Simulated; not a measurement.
## Electronic structure of H3SbSi (SMILES [SiH2]=[SbH]) in real space

Input

```
crystal:
  periodic: [false, false, false]
  atoms:
    - symbol: Sb
      position_ang: [-0.235074, -2.084789, 0.351603]
    - symbol: Si
      position_ang: [0.275429, 0.224013, 0.578485]
    - symbol: H
      position_ang: [-0.307801, -1.832516, -1.348108]
    - symbol: H
      position_ang: [0.403272, 1.212636, -0.531178]
    - symbol: H
      position_ang: [0.511344, 0.864795, 1.904807]
basis:
  gaussian:
    orbitals: def2-TZVPD
output:
  forces: true
  orbitals: {seedname: orbitals}
hamiltonian:
  xc: pbe0
```

Command:

```sh
dft run input.yaml --threads 1 --pin off --max-ram 2610MiB --events-out events.jsonl --progress --plain --runs-dir runs
```

Geometry: PBE0-D3(BJ)/def2-SVP; core potentials replace the inner electrons of Sb.

Level of theory: isolated molecule in a Gaussian basis; Kohn-Sham density functional theory, functional PBE0.

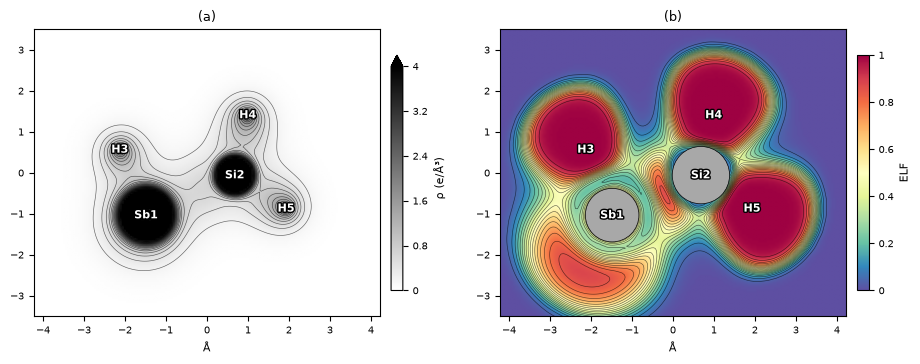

Figure 1. (a) electron density; (b) electron localisation function on the molecular plane. Grey discs cover the atomic cores in the ELF map.

Describe what can be read from this map.

Atoms in the plane: Sb, Si and H.
Si–Sb (2.38 Å): ρ is about 0.63 e/Å³ halfway; the ELF peaks at about 0.85 between the atoms; a covalent bond.
Si–H (1.49 Å): ρ at the midpoint is about 0.8 e/Å³; the ELF climbs to about 1 towards the hydrogen, as it does in any bond to H.
Sb–H (1.72 Å): ρ at the midpoint is about 1.1 e/Å³; the ELF climbs to about 1 towards the hydrogen.
The ELF also peaks beside Sb1, away from the bonds: lone-pair regions.

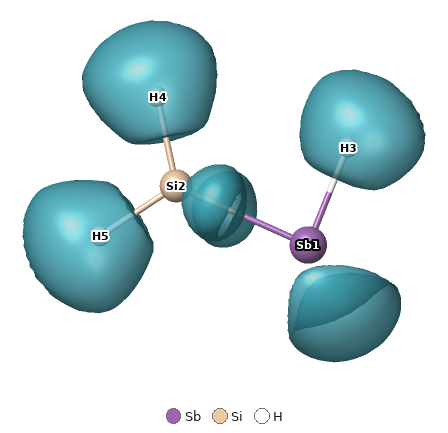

Figure 2. Isosurface of the ELF at 0.8 (cyan), seen across its widest extent. Only the valence region is drawn (cores and ρ < 0.01 e/Å³ removed).

Where are the electrons localised?

At this value the surface marks out three regions around hydrogen nuclei, one lobe of the valence shell of Si pointing towards Sb (polar bonds) and one lobe on Sb, pointing away from the bonds (lone pairs).

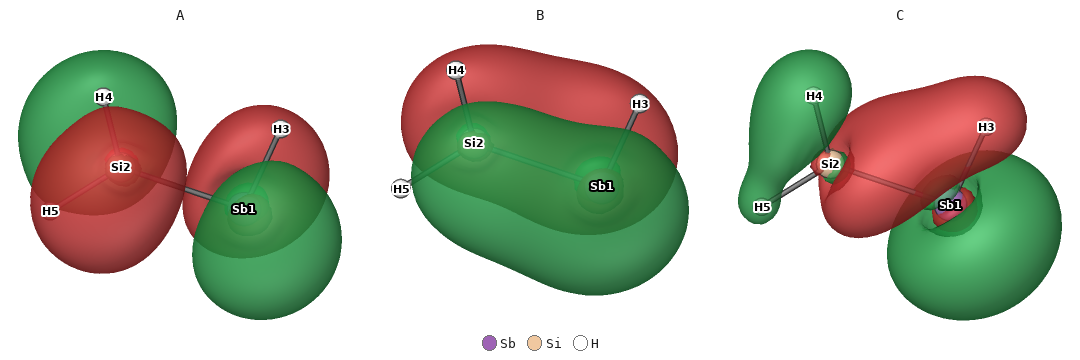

Figure 3. Three frontier orbitals at ±0.08 Å⁻³ᐟ² (green and red are the two phases), in no order.

Order the three orbitals by energy and name them.

C is the HOMO−1 (−7.81 eV). By Hirshfeld shares it lies mainly on Sb1 (about 65 %), Si2 (about 20 %), H3 (about 5 %) and H4 (about 5 %); it is symmetric in the molecular plane (an in-plane orbital: σ, lone-pair or in-plane π type). B is the HOMO (−6.26 eV). By Hirshfeld shares it lies mainly on Sb1 (about 60 %) and Si2 (about 40 %); it changes sign across the molecular plane (π type); π-bonding across Sb1–Si2. A is the LUMO (−2.42 eV). Its weight (Hirshfeld) is mainly on Si2 (about 50 %) and Sb1 (about 40 %); it changes sign across the molecular plane (π type); π-antibonding (a node) across Sb1–Si2.

What is the HOMO–LUMO gap?

3.84 eV between the orbital energies.

The run behind this (5 atoms in its input) took 8.1 s on one thread of AMD EPYC (Zen 3). The host was shared, so the time is rough. The program was a development build.
